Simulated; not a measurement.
A series of calculations on CH₅NOS

Part 1: Relaxation

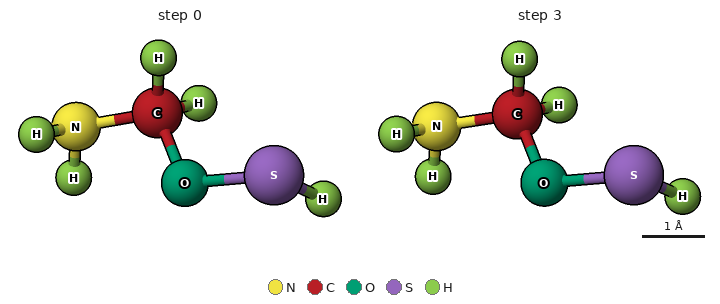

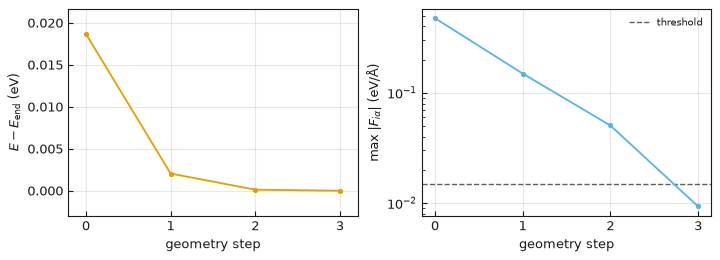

First and last geometry of a relaxation of CH₅NOS, with the history of the run. A ball-and-stick model, seen at a tilt.

The run was meant to prepare an end point of a later path (torsion) calculation, from a guessed geometry; whether the relaxed structure still is that end point isn't judged here.

Theory: RHF/def2-SVP. Settings: no spin polarisation; force threshold 0.015 eV/Å; at most 40 steps.

Read the history and describe the run.

It converged. After 3 geometry steps the energy has fallen by 0.019 eV. Largest force component: 0.48 eV/Å at the start, 0.0093 eV/Å at the end. The atom that moves furthest after the best rigid fit is an H atom (0.043 Å). Largest moves by element: H 0.043 Å, C 0.022 Å, O 0.016 Å, S 0.008 Å, N 0.006 Å. Among the contacts that change: C–O 1.437 → 1.418 Å, H–S 1.351 → 1.339 Å, H–N 1.014 → 1.004 Å, C–H 1.099 → 1.092 Å. Cost: 13 s on 1 thread of Arm Neoverse N1 (shared host), peak memory 0.15 GiB.

```
step  E − E(0), eV  largest force component, eV/Å
   0        0.0000                         0.4753
   1       -0.0166                         0.1495
   2       -0.0186                         0.0506
   3       -0.0187                         0.0093
```

Part 2: Relaxation

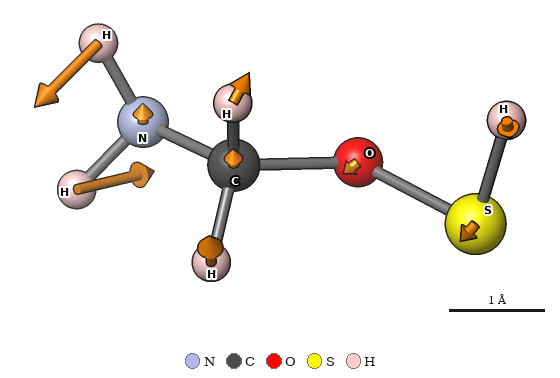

This is a relaxation of CH5NOS. The starting structure is drawn; orange arrows show the displacements, 2 times their true length. The two geometries are superimposed by the best rigid fit.

The picture is a ball-and-stick view, seen at a tilt.

The run was meant to prepare an end point of a later path (torsion) calculation, from a guessed geometry; whether the relaxed structure still is that end point isn't judged here.

Computed with RHF/def2-SVP. Set-up: no spin polarisation; force threshold 0.015 eV/Å; at most 40 steps.

### Which element moves most?

Hydrogen: up to 0.58 Å, against 0.13 Å for sulfur.

### What happened in the run?

Over 18 accepted moves (20 points after the start) the energy falls by 0.081 eV. The largest force component goes from 0.7 to 0.0023 eV/Å. The line search rejected the trial steps at points 8, 10 of the run, counted from 0. The forces were under the threshold at step 6 (counted from 0), but the run went on from there. The largest move after the best rigid fit is that of an H atom, 0.58 Å. Largest moves by element: H 0.58 Å, S 0.13 Å, N 0.12 Å, C 0.12 Å, O 0.11 Å. Near-neighbour distances that change, for instance: C–O 1.437 → 1.405 Å, H–S 1.351 → 1.339 Å, H–N 1.014 → 1.003 Å, C–N 1.418 → 1.423 Å. Among the angles between lasting bonds that change: N–C–H 109.9° → 114.6°, N–C–O 109.7° → 107.6°. Among other motions, groups turn about C–N by about 45°. Cost: 61 s on 1 thread of Arm Neoverse N1 (shared host), peak memory 0.15 GiB.

Part 3: Path

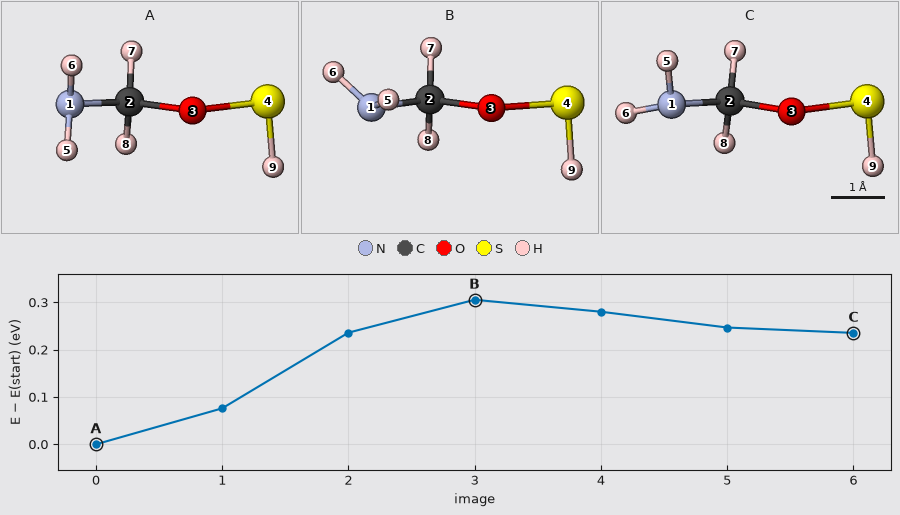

NEB run on CH$_{5}$NOS. Images are numbered from 0 (start) to 6 (end). Frames A to C are images 0, 3, 6. Style: ball-and-stick. Shown at a tilt.

Computed with an electronic-structure code, RHF/def2-SVP. Run with 5 movable images; climbing image; force threshold 0.05 eV/Å; iteration limit 60; starting path through a guess of the saddle point.

Q: What happens along the path, and what is the barrier?

A: The motion is a rotation about the N1–C2 bond by about 135°. No bond forms or breaks between the ends. Bond angles that change up to the highest image, for instance: N1–C2–O3 110.8° → 106.8°, N1–C2–H7 110.1° → 113.0°. Forward barrier 0.31 eV, backward barrier 0.07 eV, with image 3 at the top; the reaction energy is +0.24 eV. The band is converged.

The run took 73 s on 1 thread of Arm Neoverse N1, on a shared host, peak memory 0.15 GiB.
